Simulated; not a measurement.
## [PH4]+ (phosphonium): the vertical ionisation energy, rung by rung

The species is [PH4]+ (5 atoms), meant as a singlet with charge +1. SMILES: `[PH4+]`. The shape is that of a GFN2-xTB optimisation.

Quantity: the vertical ionisation energy (to the doublet dication), in eV. The values are calculated.

```tsv
level	kind	program	value (eV)	less FCI/6-31G	CPU time (all runs)
BLYP/6-31G	GGA	unnamed code	22.20	-0.07	3.8 s
B3LYP/6-31G	global hybrid	unnamed code	22.53	+0.26	3.6 s
BHLYP/6-31G	global hybrid	unnamed code	22.59	+0.32	4.1 s
wB97M-V/6-31G	range-separated hybrid	unnamed code	22.52	+0.25	29 s
B2PLYP/6-31G	double hybrid	unnamed code	22.46	+0.19	8.1 s
BCCD(T)/6-31G	coupled cluster or CI	unnamed code	22.28	+0.01	0.86 s
CCSD(T)/6-31G	coupled cluster or CI	unnamed code	22.28	+0.01	0.89 s
FCI/3-21G	exact in the basis	unnamed code	22.38	+0.11	23 s
FCI/6-31G	exact in the basis	unnamed code	22.27	0.00	21 s
```

FCI/6-31G is exact within its basis and frozen core, so for wave-function methods in that basis the difference is their error; functionals converge differently with the basis, so for them it is only a difference. The values span 22.20 to 22.59 eV. All rows use very small basis sets, so even the best lies far from the true value. CPU times are rough (shared hosts): they show what a rung costs within a factor of a few.

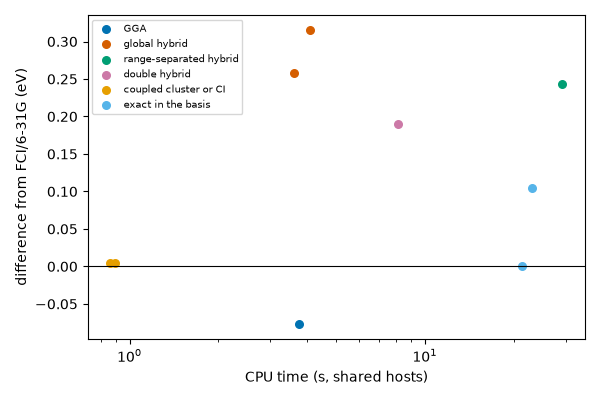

Difference from FCI/6-31G against processor time, one point a level.

Hardware for the timed runs behind this: one thread of AMD EPYC 7R43 (Zen 3). The machines were shared with other jobs. The program was a development build.
